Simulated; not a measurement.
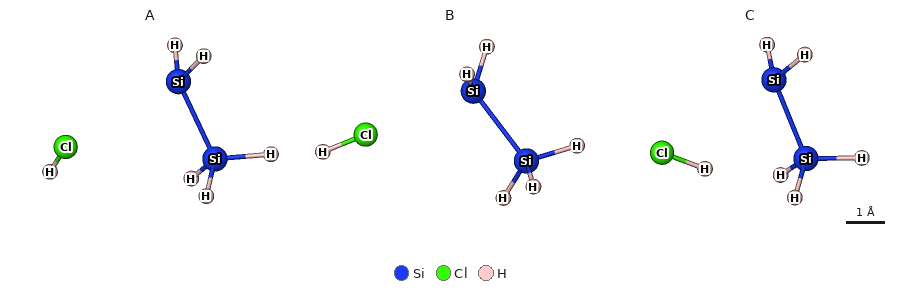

3 geometries from one relaxation of Si$_{2}$H$_{6}$Cl (multiplicity 2), in shuffled order. The picture is a ball-and-stick view, seen at a tilt.

The run was meant to prepare an end point of a later path (reaction) calculation, from a guessed geometry; whether the relaxed structure still is that end point isn't judged here.

Computed with UKS revPBE-D4/cc-pVDZ. Set-up: collinear spin; force threshold 0.03 eV/Å; at most 50 steps.

Put them in the order of the run, from the start to the converged end.

B, A, C. They are steps 0, 20, 44, at +9.67 kJ/mol, +2.62 kJ/mol relative to the last. An H atom moves most after the best rigid fit: 2.25 Å. Largest moves by element: H 2.25 Å, Si 0.55 Å, Cl 0.51 Å. Among the contacts that change: Cl–H 1.343 → 1.306 Å, H–Si 1.510 → 1.518 Å. Among other motions, groups turn about Si–Si by about 55°. After 37 accepted moves (44 points after the start) the energy has fallen by 9.67 kJ/mol. Largest force component: 0.91 eV/Å at the start, 0.025 eV/Å at the end. The line search rejected the trial steps at points 3, 14, 18, 22, 29, 30, 38 of the run, counted from 0. The forces were under the threshold at step 4 (counted from 0), but the run went on from there.

Limits of the set-up: the start holds two separate molecules, 3.3 Å apart at their closest, whose relative position is a soft coordinate.

Time and hardware: the revPBE-D4/cc-pVDZ relaxation behind this (9 atoms in its input) took 1.8 min (wall time) on 2 threads of Intel Xeon Platinum 8175M (Skylake/Cascade Lake), with a peak memory of 0.19 GiB. The command was `dft run input.yaml --threads 2 --pin off --max-ram 3072MiB --backend cpu --events-out ev --progress --plain --runs-dir out`. The host was shared, and the program was a development build.
